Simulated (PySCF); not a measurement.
# Te²⁺: excitation energy in def2-TZVPPD with ECP28

Wanted: the excitation energy of tellurium, up a ladder of methods.

Method: unrestricted determinants in a Gaussian basis, no spin-orbit coupling in the energies. Code: PySCF 2.14.0.

## 1. Starting point

```
Element                                   : tellurium (Z = 52)
Basis                                     : def2-TZVPPD with the def2 core potential (28 electrons) (7s6p4d2f, 59 functions)
Hamiltonian                               : a scalar-relativistic core potential
State 1                                   : Te²⁺: [Kr] 4d10 5s2 5p1 5d1, one real determinant (an excited configuration)
Needed too, but not shown                 : Te²⁺ [Kr] 4d10 5s2 5p2 (3P)
Methods                                   : UHF, LDA, PBE, PBE0, r2SCAN, r2SCAN0, B3LYP, r2SCANh, B2PLYP, MP2
Core shells frozen in the correlated runs : valence: 4s2 4p6 4d10; valence and next inner shell: nothing (for Te²⁺)
```

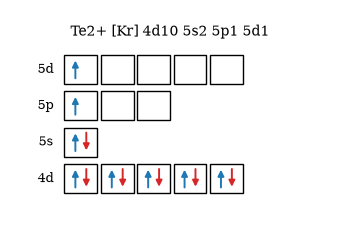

Occupation of the outer shells (arrows by Hund's rule).

The runs were made by one driver on top of PySCF. The scripts below sum up each run's settings (the driver also hands on starting orbitals that pick excited configurations, and frozen orbitals as a list rather than a count), and the logs come from the driver's own runs. The driver starts from symmetry-adapted Hartree-Fock orbitals, holds the occupation by maximum overlap and uses a logarithmic radial grid for functionals, so a plain start would take other cycles.

The integrals over 59 functions and the set-up took 0.28 s of CPU time.

## 2. Te²⁺ [Kr] 4d10 5s2 5p1 5d1, method by method

#### UHF

Contents of input.py:

```python
from pyscf import gto, scf, dft, mp, cc
import basis_set_exchange as bse
txt = bse.get_basis("def2-TZVPPD", elements=["Te"], fmt="nwchem", header=False)
cut = txt.index("\nECP")
mol = gto.M(atom="Te 0 0 0", charge=2, spin=2, symmetry="D2h",
            basis=gto.basis.parse(txt[:cut]),
            ecp={"Te": gto.basis.parse_ecp(txt[cut:])})
mf = scf.UHF(mol)
mf.irrep_nelec = {'Ag': (4, 4), 'B1g': (1, 1), 'B2g': (2, 1), 'B3g': (1, 1), 'B1u': (1, 1), 'B2u': (2, 1), 'B3u': (1, 1)}
mf.kernel()
```

The log of the run:

```text
damping factor = 0
level_shift factor = 0
DIIS = <class 'pyscf.scf.diis.CDIIS'>
diis_start_cycle = 1
diis_space = 10
diis_damp = 0
SCF conv_tol = 1e-09
SCF conv_tol_grad = None
number electrons alpha = 12  beta = 10
cycle= 1 E= -265.565605091341  delta_E= -0.00277  |g|= 0.0185  |ddm|= 0.0886
cycle= 2 E= -265.565894568667  delta_E= -0.000289  |g|= 0.00626  |ddm|= 0.0283
cycle= 3 E= -265.565934103284  delta_E= -3.95e-05  |g|= 0.000394  |ddm|= 0.0144
cycle= 4 E= -265.565934303584  delta_E= -2e-07  |g|= 5.09e-05  |ddm|= 0.00108
cycle= 5 E= -265.565934307867  delta_E= -4.28e-09  |g|= 1.66e-05  |ddm|= 0.000186
cycle= 6 E= -265.565934308348  delta_E= -4.81e-10  |g|= 3.84e-06  |ddm|= 7.45e-05
converged SCF energy = -265.565934308348  <S^2> = 2.0056504  2S+1 = 3.0037646
```

CPU time 0.52 s on a shared host, the integrals not counted.

The occupied shells:

```tsv
shell	electrons	mean orbital energy (eV)	spread (eV)	rms radius (bohr)
4s α	1	-216.75	0	0.820
4s β	1	-216.45	0	0.820
4p α	3	-161.34	0.081	0.882
4p β	3	-161.03	0.587	0.882
4d α	5	-75.734	0.571	1.03
4d β	5	-75.451	0.687	1.03
5s α	1	-40.203	0	2.10
5s β	1	-37.177	0	2.10
5p α	1	-29.099	0	2.45
5d α	1	-13.940	0	3.84
```

⟨S²⟩ = 2.006, ⟨L²⟩ = 8.02.

⟨L²⟩ = 8.02 against 12 for a pure F term, so this real determinant mixes terms. Energies and moments cover only the electrons outside the core potential.

#### LDA

input.py differs from the last one in:

```diff
@@ -7,3 +7,3 @@
             ecp={"Te": gto.basis.parse_ecp(txt[cut:])})
-mf = scf.UHF(mol)
+mf = dft.UKS(mol, xc="LDA,VWN")
 mf.irrep_nelec = {'Ag': (4, 4), 'B1g': (1, 1), 'B2g': (2, 1), 'B3g': (1, 1), 'B1u': (1, 1), 'B2u': (2, 1), 'B3u': (1, 1)}
```

The log of the run:

```text
damping factor = 0
level_shift factor = 0
DIIS = <class 'pyscf.scf.diis.CDIIS'>
diis_start_cycle = 1
diis_space = 10
diis_damp = 0
SCF conv_tol = 1e-09
SCF conv_tol_grad = None
number electrons alpha = 12  beta = 10
XC functionals = LDA,VWN
    P. A. M. Dirac.,  Math. Proc. Cambridge Philos. Soc. 26, 376 (1930)
    F. Bloch.,  Z. Phys. 57, 545 (1929)
    S. H. Vosko, L. Wilk, and M. Nusair.,  Can. J. Phys. 58, 1200 (1980)
cycle= 1 E= -266.110055984006  delta_E= -0.013  |g|= 0.0697  |ddm|= 0.535
cycle= 2 E= -266.110563104501  delta_E= -0.000507  |g|= 0.0425  |ddm|= 0.115
cycle= 3 E= -266.110895896105  delta_E= -0.000333  |g|= 0.0023  |ddm|= 0.0548
cycle= 4 E= -266.110897591648  delta_E= -1.7e-06  |g|= 1.51e-05  |ddm|= 0.00573
cycle= 5 E= -266.110897591712  delta_E= -6.45e-11  |g|= 5.62e-07  |ddm|= 2.41e-05
converged SCF energy = -266.110897591712  <S^2> = 2.000335  2S+1 = 3.0002233
```

It used 0.56 s of CPU time after the integrals (shared host).

#### PBE

input.py differs from the last one in:

```diff
@@ -7,3 +7,3 @@
             ecp={"Te": gto.basis.parse_ecp(txt[cut:])})
-mf = dft.UKS(mol, xc="LDA,VWN")
+mf = dft.UKS(mol, xc="PBE")
 mf.irrep_nelec = {'Ag': (4, 4), 'B1g': (1, 1), 'B2g': (2, 1), 'B3g': (1, 1), 'B1u': (1, 1), 'B2u': (2, 1), 'B3u': (1, 1)}
```

The log of the run:

```text
damping factor = 0
level_shift factor = 0
DIIS = <class 'pyscf.scf.diis.CDIIS'>
diis_start_cycle = 1
diis_space = 10
diis_damp = 0
SCF conv_tol = 1e-09
SCF conv_tol_grad = None
number electrons alpha = 12  beta = 10
XC functionals = PBE
    J. P. Perdew, K. Burke, and M. Ernzerhof.,  Phys. Rev. Lett. 77, 3865 (1996)
    J. P. Perdew, K. Burke, and M. Ernzerhof.,  Phys. Rev. Lett. 78, 1396 (1997)
    J. P. Perdew, K. Burke, and M. Ernzerhof.,  Phys. Rev. Lett. 77, 3865 (1996)
    J. P. Perdew, K. Burke, and M. Ernzerhof.,  Phys. Rev. Lett. 78, 1396 (1997)
cycle= 1 E= -266.522406975124  delta_E= -0.00917  |g|= 0.0283  |ddm|= 0.554
cycle= 2 E= -266.5225345169  delta_E= -0.000128  |g|= 0.0136  |ddm|= 0.0549
cycle= 3 E= -266.522565932842  delta_E= -3.14e-05  |g|= 0.00171  |ddm|= 0.0174
cycle= 4 E= -266.522566747475  delta_E= -8.15e-07  |g|= 1.59e-05  |ddm|= 0.00368
cycle= 5 E= -266.522566747595  delta_E= -1.2e-10  |g|= 6.75e-07  |ddm|= 3.3e-05
converged SCF energy = -266.522566747595  <S^2> = 2.0006568  2S+1 = 3.0004378
```

CPU time 0.94 s on a shared host, the integrals not counted.

#### PBE0

input.py differs from the last one in:

```diff
@@ -7,3 +7,3 @@
             ecp={"Te": gto.basis.parse_ecp(txt[cut:])})
-mf = dft.UKS(mol, xc="PBE")
+mf = dft.UKS(mol, xc="PBE0")
 mf.irrep_nelec = {'Ag': (4, 4), 'B1g': (1, 1), 'B2g': (2, 1), 'B3g': (1, 1), 'B1u': (1, 1), 'B2u': (2, 1), 'B3u': (1, 1)}
```

The log of the run:

```text
damping factor = 0
level_shift factor = 0
DIIS = <class 'pyscf.scf.diis.CDIIS'>
diis_start_cycle = 1
diis_space = 10
diis_damp = 0
SCF conv_tol = 1e-09
SCF conv_tol_grad = None
number electrons alpha = 12  beta = 10
XC functionals = PBE0
    C. Adamo and V. Barone.,  J. Chem. Phys. 110, 6158 (1999)
    M. Ernzerhof and G. E. Scuseria.,  J. Chem. Phys. 110, 5029 (1999)
cycle= 1 E= -266.526699949911  delta_E= -0.00604  |g|= 0.0147  |ddm|= 0.397
cycle= 2 E= -266.526742165016  delta_E= -4.22e-05  |g|= 0.00524  |ddm|= 0.0342
cycle= 3 E= -266.526747562543  delta_E= -5.4e-06  |g|= 0.000996  |ddm|= 0.00838
cycle= 4 E= -266.52674782535  delta_E= -2.63e-07  |g|= 6.32e-05  |ddm|= 0.00152
cycle= 5 E= -266.526747827987  delta_E= -2.64e-09  |g|= 2.15e-06  |ddm|= 0.000215
cycle= 6 E= -266.526747827993  delta_E= -5.8e-12  |g|= 2.51e-07  |ddm|= 1.05e-05
converged SCF energy = -266.526747827993  <S^2> = 2.0013039  2S+1 = 3.0008692
```

It used 1.3 s of CPU time after the integrals (shared host).

#### r2SCAN

input.py differs from the last one in:

```diff
@@ -7,3 +7,3 @@
             ecp={"Te": gto.basis.parse_ecp(txt[cut:])})
-mf = dft.UKS(mol, xc="PBE0")
+mf = dft.UKS(mol, xc="R2SCAN")
 mf.irrep_nelec = {'Ag': (4, 4), 'B1g': (1, 1), 'B2g': (2, 1), 'B3g': (1, 1), 'B1u': (1, 1), 'B2u': (2, 1), 'B3u': (1, 1)}
```

The log of the run:

```text
damping factor = 0
level_shift factor = 0
DIIS = <class 'pyscf.scf.diis.CDIIS'>
diis_start_cycle = 1
diis_space = 10
diis_damp = 0
SCF conv_tol = 1e-09
SCF conv_tol_grad = None
number electrons alpha = 12  beta = 10
XC functionals = R2SCAN
    J. W. Furness, A. D. Kaplan, J. Ning, J. P. Perdew, and J. Sun.,  J. Phys. Chem. Lett. 11, 8208-8215 (2020)
    J. W. Furness, A. D. Kaplan, J. Ning, J. P. Perdew, and J. Sun.,  J. Phys. Chem. Lett. 11, 9248-9248 (2020)
    J. W. Furness, A. D. Kaplan, J. Ning, J. P. Perdew, and J. Sun.,  J. Phys. Chem. Lett. 11, 8208-8215 (2020)
    J. W. Furness, A. D. Kaplan, J. Ning, J. P. Perdew, and J. Sun.,  J. Phys. Chem. Lett. 11, 9248-9248 (2020)
cycle= 1 E= -266.609187801381  delta_E= -0.00843  |g|= 0.0124  |ddm|= 0.494
cycle= 2 E= -266.609231251129  delta_E= -4.34e-05  |g|= 0.00327  |ddm|= 0.0308
cycle= 3 E= -266.609233454147  delta_E= -2.2e-06  |g|= 0.00105  |ddm|= 0.00598
cycle= 4 E= -266.60923375147  delta_E= -2.97e-07  |g|= 0.000143  |ddm|= 0.00204
cycle= 5 E= -266.609233760268  delta_E= -8.8e-09  |g|= 7.05e-06  |ddm|= 0.000441
cycle= 6 E= -266.609233760312  delta_E= -4.35e-11  |g|= 9.14e-07  |ddm|= 2.84e-05
converged SCF energy = -266.609233760312  <S^2> = 2.0020043  2S+1 = 3.0013359
```

CPU time 2.7 s on a shared host, the integrals not counted.

#### r2SCAN0

input.py differs from the last one in:

```diff
@@ -7,3 +7,3 @@
             ecp={"Te": gto.basis.parse_ecp(txt[cut:])})
-mf = dft.UKS(mol, xc="R2SCAN")
+mf = dft.UKS(mol, xc="HYB_MGGA_XC_R2SCAN0")
 mf.irrep_nelec = {'Ag': (4, 4), 'B1g': (1, 1), 'B2g': (2, 1), 'B3g': (1, 1), 'B1u': (1, 1), 'B2u': (2, 1), 'B3u': (1, 1)}
```

The log of the run:

```text
damping factor = 0
level_shift factor = 0
DIIS = <class 'pyscf.scf.diis.CDIIS'>
diis_start_cycle = 1
diis_space = 10
diis_damp = 0
SCF conv_tol = 1e-09
SCF conv_tol_grad = None
number electrons alpha = 12  beta = 10
XC functionals = HYB_MGGA_XC_R2SCAN0
    M. Bursch, H. Neugebauer, S. Ehlert, and S. Grimme.,  J. Chem. Phys. 156, 134105 (2022)
cycle= 1 E= -266.575354316291  delta_E= -0.00601  |g|= 0.0103  |ddm|= 0.37
cycle= 2 E= -266.575419503016  delta_E= -6.52e-05  |g|= 0.0018  |ddm|= 0.028
cycle= 3 E= -266.575421976435  delta_E= -2.47e-06  |g|= 0.000729  |ddm|= 0.00519
cycle= 4 E= -266.575422146407  delta_E= -1.7e-07  |g|= 0.000116  |ddm|= 0.00129
cycle= 5 E= -266.575422151922  delta_E= -5.52e-09  |g|= 4.89e-06  |ddm|= 0.000302
cycle= 6 E= -266.575422151938  delta_E= -1.59e-11  |g|= 6.75e-07  |ddm|= 1.41e-05
converged SCF energy = -266.575422151938  <S^2> = 2.0024476  2S+1 = 3.0016313
```

It used 2.2 s of CPU time after the integrals (shared host).

#### B3LYP

input.py differs from the last one in:

```diff
@@ -7,3 +7,3 @@
             ecp={"Te": gto.basis.parse_ecp(txt[cut:])})
-mf = dft.UKS(mol, xc="HYB_MGGA_XC_R2SCAN0")
+mf = dft.UKS(mol, xc="B3LYP")
 mf.irrep_nelec = {'Ag': (4, 4), 'B1g': (1, 1), 'B2g': (2, 1), 'B3g': (1, 1), 'B1u': (1, 1), 'B2u': (2, 1), 'B3u': (1, 1)}
```

The log of the run:

```text
damping factor = 0
level_shift factor = 0
DIIS = <class 'pyscf.scf.diis.CDIIS'>
diis_start_cycle = 1
diis_space = 10
diis_damp = 0
SCF conv_tol = 1e-09
SCF conv_tol_grad = None
number electrons alpha = 12  beta = 10
XC functionals = B3LYP
    P. J. Stephens, F. J. Devlin, C. F. Chabalowski, and M. J. Frisch.,  J. Phys. Chem. 98, 11623 (1994)
cycle= 1 E= -266.607060933229  delta_E= -0.00704  |g|= 0.0194  |ddm|= 0.476
cycle= 2 E= -266.607113793524  delta_E= -5.29e-05  |g|= 0.00796  |ddm|= 0.0429
cycle= 3 E= -266.607125228236  delta_E= -1.14e-05  |g|= 0.0011  |ddm|= 0.0114
cycle= 4 E= -266.607125523831  delta_E= -2.96e-07  |g|= 4.97e-05  |ddm|= 0.00181
cycle= 5 E= -266.607125525686  delta_E= -1.86e-09  |g|= 2.19e-06  |ddm|= 0.000179
cycle= 6 E= -266.607125525693  delta_E= -6.48e-12  |g|= 1.77e-07  |ddm|= 1.21e-05
converged SCF energy = -266.607125525693  <S^2> = 2.0008183  2S+1 = 3.0005455
```

CPU time 1 s on a shared host, the integrals not counted.

#### r2SCANh

input.py differs from the last one in:

```diff
@@ -7,3 +7,3 @@
             ecp={"Te": gto.basis.parse_ecp(txt[cut:])})
-mf = dft.UKS(mol, xc="B3LYP")
+mf = dft.UKS(mol, xc="HYB_MGGA_XC_R2SCANH")
 mf.irrep_nelec = {'Ag': (4, 4), 'B1g': (1, 1), 'B2g': (2, 1), 'B3g': (1, 1), 'B1u': (1, 1), 'B2u': (2, 1), 'B3u': (1, 1)}
```

The log of the run:

```text
damping factor = 0
level_shift factor = 0
DIIS = <class 'pyscf.scf.diis.CDIIS'>
diis_start_cycle = 1
diis_space = 10
diis_damp = 0
SCF conv_tol = 1e-09
SCF conv_tol_grad = None
number electrons alpha = 12  beta = 10
XC functionals = HYB_MGGA_XC_R2SCANH
    M. Bursch, H. Neugebauer, S. Ehlert, and S. Grimme.,  J. Chem. Phys. 156, 134105 (2022)
cycle= 1 E= -266.595568651787  delta_E= -0.00737  |g|= 0.0109  |ddm|= 0.443
cycle= 2 E= -266.595613259312  delta_E= -4.46e-05  |g|= 0.00243  |ddm|= 0.0283
cycle= 3 E= -266.595615130771  delta_E= -1.87e-06  |g|= 0.000932  |ddm|= 0.00546
cycle= 4 E= -266.595615379182  delta_E= -2.48e-07  |g|= 0.000128  |ddm|= 0.00175
cycle= 5 E= -266.595615385952  delta_E= -6.77e-09  |g|= 6.15e-06  |ddm|= 0.000353
cycle= 6 E= -266.595615385983  delta_E= -3.09e-11  |g|= 8.61e-07  |ddm|= 2.29e-05
converged SCF energy = -266.595615385983  <S^2> = 2.0021617  2S+1 = 3.0014408
```

It used 1.8 s of CPU time after the integrals (shared host).

#### B2PLYP

input.py differs from the last one in:

```diff
@@ -7,3 +7,3 @@
             ecp={"Te": gto.basis.parse_ecp(txt[cut:])})
-mf = dft.UKS(mol, xc="HYB_MGGA_XC_R2SCANH")
+mf = dft.UKS(mol, xc="0.53*HF + 0.47*B88, 0.73*LYP")
 mf.irrep_nelec = {'Ag': (4, 4), 'B1g': (1, 1), 'B2g': (2, 1), 'B3g': (1, 1), 'B1u': (1, 1), 'B2u': (2, 1), 'B3u': (1, 1)}
```

The log of the run:

```text
damping factor = 0
level_shift factor = 0
DIIS = <class 'pyscf.scf.diis.CDIIS'>
diis_start_cycle = 1
diis_space = 10
diis_damp = 0
SCF conv_tol = 1e-09
SCF conv_tol_grad = None
number electrons alpha = 12  beta = 10
XC functionals = 0.53*HF + 0.47*B88, 0.73*LYP
    A. D. Becke.,  Phys. Rev. A 38, 3098 (1988)
    C. Lee, W. Yang, and R. G. Parr.,  Phys. Rev. B 37, 785 (1988)
    B. Miehlich, A. Savin, H. Stoll, and H. Preuss.,  Chem. Phys. Lett. 157, 200 (1989)
cycle= 1 E= -266.224715276728  delta_E= -0.00341  |g|= 0.0118  |ddm|= 0.27
cycle= 2 E= -266.22479418224  delta_E= -7.89e-05  |g|= 0.00296  |ddm|= 0.0333
cycle= 3 E= -266.224798427591  delta_E= -4.25e-06  |g|= 0.00106  |ddm|= 0.0055
cycle= 4 E= -266.224798850671  delta_E= -4.23e-07  |g|= 8.31e-05  |ddm|= 0.00184
cycle= 5 E= -266.224798856075  delta_E= -5.4e-09  |g|= 3.93e-06  |ddm|= 0.000301
cycle= 6 E= -266.224798856103  delta_E= -2.78e-11  |g|= 6.39e-07  |ddm|= 2.01e-05
converged SCF energy = -266.224798856103  <S^2> = 2.0021323  2S+1 = 3.0014212
```

CPU time 0.99 s on a shared host, the integrals not counted.

Script and log cover the SCF part. The PT2 part, added by the driver, -0.08494 hartree before scaling by 0.27, brings the total to -266.247733 hartree.

## 3. Te²⁺ [Kr] 4d10 5s2 5p1 5d1, continued

#### MP2 (valence)

input.py: that of step 2 with these lines changed.

```diff
@@ -7,4 +7,5 @@
             ecp={"Te": gto.basis.parse_ecp(txt[cut:])})
-mf = dft.UKS(mol, xc="0.53*HF + 0.47*B88, 0.73*LYP")
+mf = scf.UHF(mol)
 mf.irrep_nelec = {'Ag': (4, 4), 'B1g': (1, 1), 'B2g': (2, 1), 'B3g': (1, 1), 'B1u': (1, 1), 'B2u': (2, 1), 'B3u': (1, 1)}
 mf.kernel()
+mp.UMP2(mf, frozen=9).kernel()
```

No log was kept for this step.

It used 0.08 s of CPU time after the integrals (shared host).

With 4 electrons correlated, the MP2 correlation energy is -0.05926 hartree (-0.00928 same spin, -0.04998 opposite spin); the SCS form gives -0.06307. Largest pairs of shells: 5s-5d -0.0202, 5s-5s -0.0195, 5s-5p -0.0159, 5p-5d -0.0037, 5p-5p 0.0000.

#### MP2 (valence and next inner shell)

input.py differs from the last one in:

```diff
@@ -10,2 +10,2 @@
 mf.kernel()
-mp.UMP2(mf, frozen=9).kernel()
+mp.UMP2(mf, frozen=0).kernel()
```

The driver printed no log here.

It used 0.16 s of CPU time after the integrals (shared host).

With 22 electrons correlated, the MP2 correlation energy is -0.46110 hartree (-0.16304 same spin, -0.29806 opposite spin); the SCS form gives -0.41202. Largest pairs of shells: 4d-4d -0.2197, 4d-5s -0.0699, 4p-4d -0.0396, 5s-5d -0.0202, 5s-5s -0.0195.

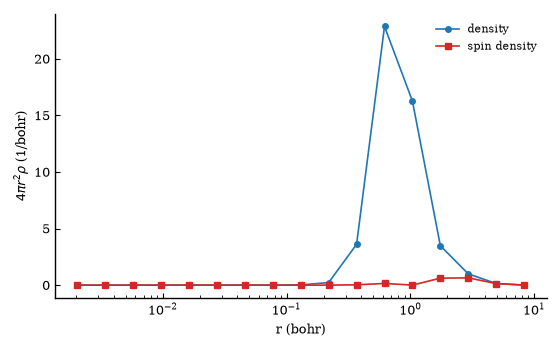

Radial density 4πr²ρ of Te²⁺ at UHF, the electrons outside the core potential, at 17 stored radii joined by straight lines.

## 4. The energy differences

Excitation energy: Te²⁺ [Kr] 4d10 5s2 5p2 (3P) → Te²⁺ [Kr] 4d10 5s2 5p1 5d1 (high-spin determinant).

```tsv
method	value (eV)
UHF	13.093
LDA	12.211
PBE	12.005
PBE0	12.369
r2SCAN	12.515
r2SCAN0	12.734
B3LYP	12.269
r2SCANh	12.603
B2PLYP	12.446
MP2 (valence)	12.782
SCS-MP2 (valence)	12.754
MP2 (valence and next inner shell)	12.794
SCS-MP2 (valence and next inner shell)	12.745
```

The determinant of Te2+ mixes LS terms, which raises its energy at the Hartree-Fock and MP2 levels.

The differences also use runs on Te²⁺ [Kr] 4d10 5s2 5p2 (3P), which are not shown here.

## 5. Results

| quantity | value |
| --- | --- |
| excitation energy, Te²⁺ → [Kr] 4d10 5s2 5p1 5d1 | UHF 13.093, MP2 (valence and next inner shell) 12.794 eV |

In words: The methods span 1.088 eV, from PBE (12.005) to UHF (13.093). No reference value is at hand in this session. The basis is finite, and no extrapolation was made.
